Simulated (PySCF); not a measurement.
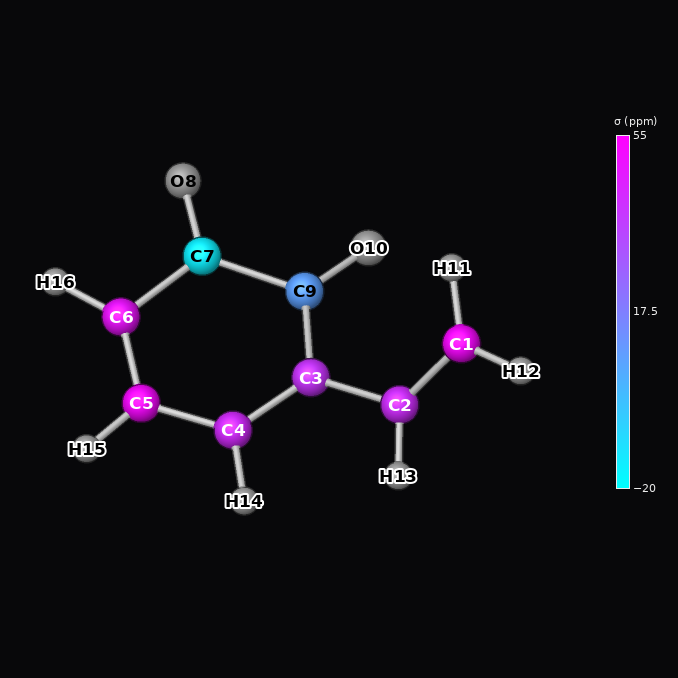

Atoms are coloured by their isotropic NMR shieldings (C only, the others grey). Geometry: a frame of a GFN2-xTB molecular-dynamics simulation, not a minimum. Method: GIAO PBE0/pcSseg-1 NMR shielding, non-relativistic, gas phase (PySCF 2.14.0).

**Which C atom is the most shielded (lowest chemical shift)?**

C1, C5 (52.5 ppm).

**Which C atom is the least shielded (highest chemical shift)?**

C7 (−15.5 ppm).

**How wide is the range of C shifts?**

68.0 ppm.

List the isotropic NMR shieldings of the C atoms.

```csv
atom,σ (ppm)
C1,52.5
C2,41.4
C3,39.4
C4,42.2
C5,52.5
C6,49.4
C7,−15.5
C9,7.7
```

Time and hardware: the PBE0/pcSseg-1 NMR shielding run behind this (16 atoms in its input) took 83 s (wall time) on one thread (processor not recorded).
